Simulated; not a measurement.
**H6N3SV (SMILES [NH2][V]([NH2])([NH2])=[S]): density, localisation and related maps**

Input

```
crystal:
  periodic: [false, false, false]
  atoms:
    - {symbol: "N", position_ang: [-1.419015, 0.516930, -0.532970]}
    - {symbol: N, position_ang: [0.364092, -0.479527, 1.583046]}
    - {symbol: N, position_ang: [1.053809, -0.908245, -1.243684]}
    - {symbol: S, position_ang: [1.316385, 2.008075, -0.091605]}
    - {symbol: V, position_ang: [0.317741, 0.265033, -0.071207]}
    - {symbol: H, position_ang: [-1.755334, 1.318821, -1.058583]}
    - {symbol: H, position_ang: [-2.175072, 0.067125, -0.023699]}
    - {symbol: H, position_ang: [0.545522, -1.471035, 1.714517]}
    - {symbol: H, position_ang: [0.542541, 0.043471, 2.435719]}
    - {symbol: H, position_ang: [2.007964, -0.843591, -1.586942]}
    - {symbol: H, position_ang: [0.478206, -1.475102, -1.860658]}
basis:
  gaussian:
    orbitals: def2-TZVPD
magnetization:
  spin_polarized: false
output: {forces: true, orbitals: {seedname: orbitals}}
hamiltonian:
  xc: pbe0
```

Launched as:

```sh
dft run input.yaml --threads 2 --pin off --max-ram 5220MiB --events-out events.jsonl --progress --plain --runs-dir runs
```

Geometry: PBE0-D4/def2-SVP.

The calculation used isolated molecule in a Gaussian basis; Kohn-Sham density functional theory, functional PBE0.

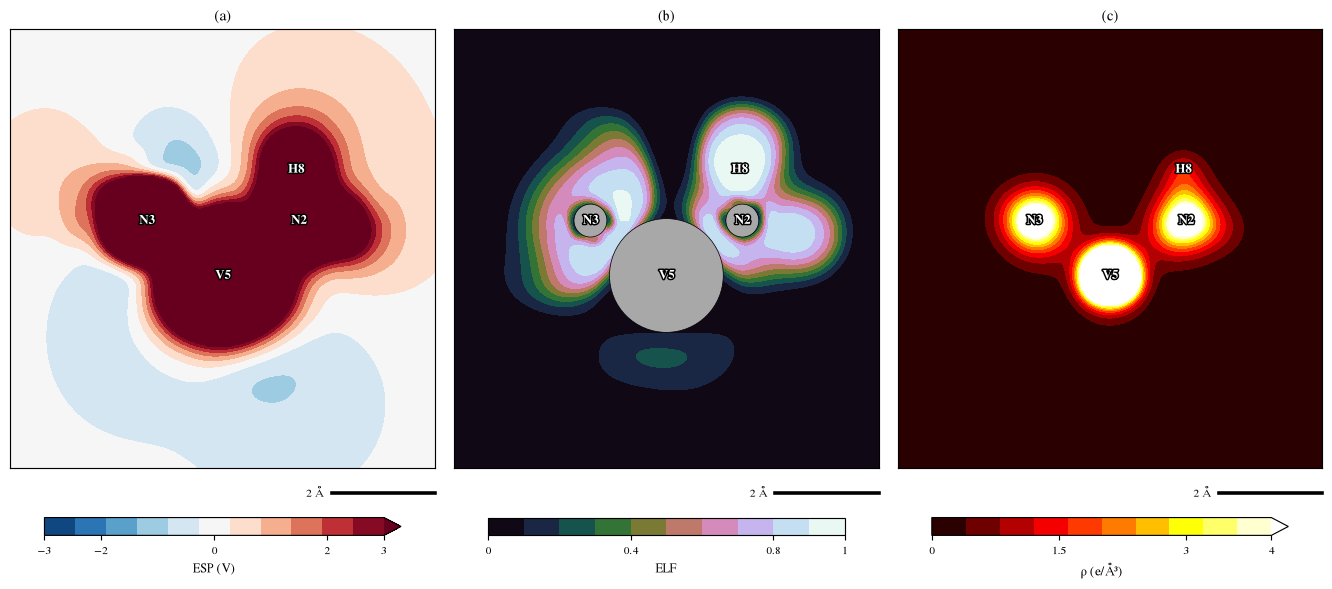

Figure 1. (a) molecular electrostatic potential; (b) ELF; (c) electron density on the plane of atoms N2, V5 and N3. Grey discs cover the atomic cores in the ELF map.

> Read the bonding off the picture.

The section cuts through N, V and H sites. V–N (1.81 Å): ρ at the midpoint is about 1.1 e/Å³; the ELF peaks at about 0.85 in the valence shell of N, 0.6 Å from its nucleus, and is about 0.35 at the midpoint. N–H (1.02 Å): the density is about 2.8 e/Å³ at the midpoint; the ELF climbs to about 1 towards the hydrogen, as it does in any bond to H; a covalent bond by its length. In this plane, outside the dense part of the molecule, the potential is most negative (−1.0 V) near N2 and N3.

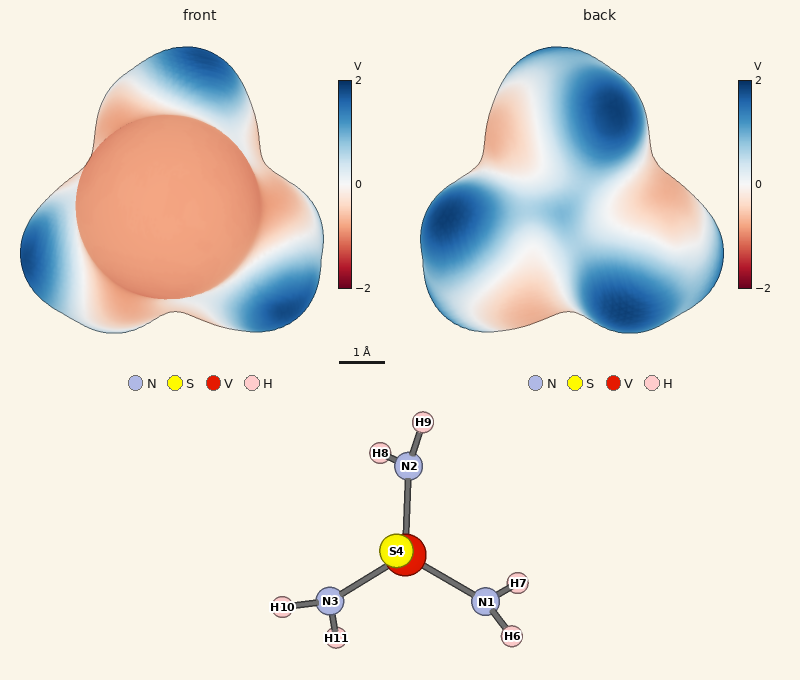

Figure 2. The molecular electrostatic potential painted on the density surface at 0.002 e/bohr³, seen from the front and from behind; the colour scale runs from red (negative) to blue (positive). The bare structure is drawn below in the same view.

> Describe the electrostatic potential map.

The most negative region (about −0.9 V, or −21 kcal/mol for a unit charge) lies over S4, the most positive (about +1.9 V, or +44 kcal/mol for a unit charge) over H7, H8 and H11.

> How polar is the molecule by this calculation?

Its dipole moment is 3.22 D.

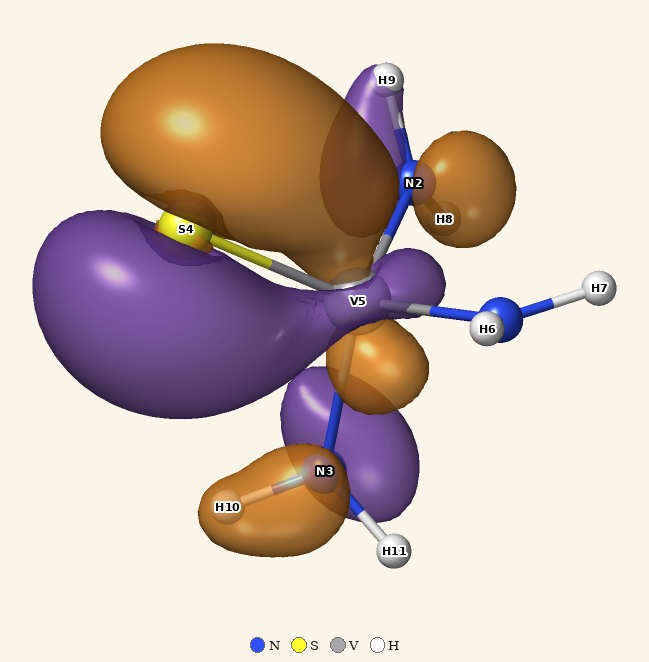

Figure 3. The HOMO at ±0.1 Å⁻³ᐟ² (orange and purple are the two phases), seen at an oblique angle.

> What is the character of this orbital?

By Hirshfeld shares it lies mainly on S4 (about 65 %) and V5 (about 20 %). It is one of a degenerate set, so its orientation is arbitrary. Its energy is −7.16 eV.

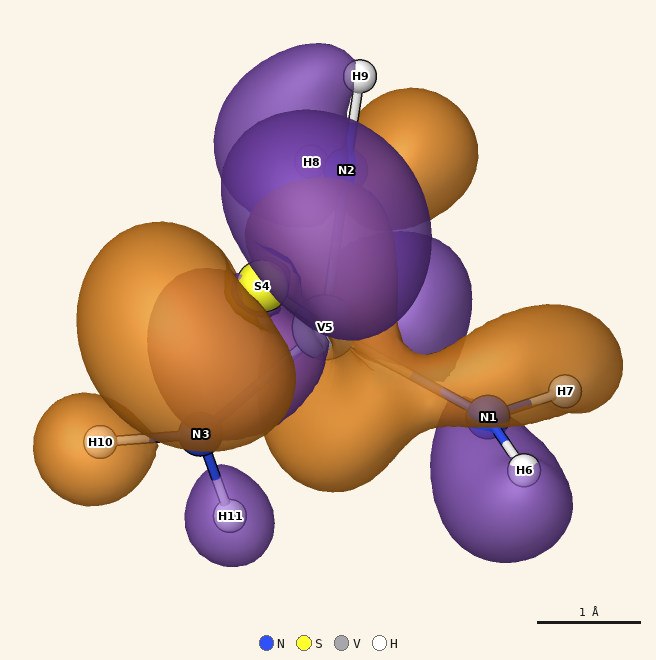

Figure 4. The LUMO at ±0.06 Å⁻³ᐟ² (orange and purple are the two phases), seen at a tilt.

> Describe this orbital and give its energy.

Its weight (Hirshfeld) is mainly on V5 (about 65 %) and S4 (about 20 %). It is one of a degenerate set, so its orientation is arbitrary. Its energy is −1.97 eV.

Cost: the run behind this (11 atoms in its input) took 21 s on 2 threads of Intel Xeon Platinum 8259CL (Skylake/Cascade Lake). The host was shared, and the program was a development build.
